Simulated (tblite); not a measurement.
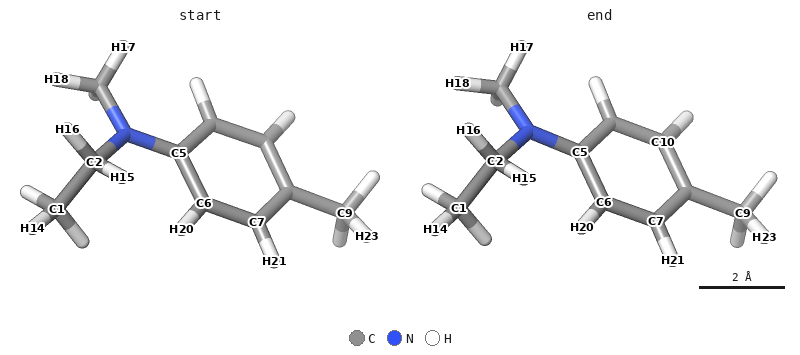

The structure of C10H15N before (left) and after (right) a relaxation, at one scale.

Style: stick. Shown from a free direction.

The calculation used tblite 0.8.0, GFN2-xTB geometry optimisation, gas phase. 

### What changed between the two?

The atom that moves furthest after the best rigid fit is an H atom (0.14 Å). By element the largest moves are H 0.14 Å, N 0.13 Å, C 0.07 Å. Some distances before and after: C–N 1.468 → 1.443 Å, C–N 1.400 → 1.379 Å, C–C 1.398 → 1.380 Å, C–C 1.416 → 1.400 Å. Bond angles that change, for instance: N–C–H 112.2° → 109.2°, C–C–N 110.6° → 113.5°, H–C–H 105.8° → 108.2°. After 65 geometry steps the energy has fallen by 0.128 eV.

The GFN2-xTB geometry optimisation behind this (26 atoms in its input) took 1.7 s of wall time on 2 threads of AMD EPYC, with a peak memory of 0.18 GiB. The host was shared, so the time is rough.
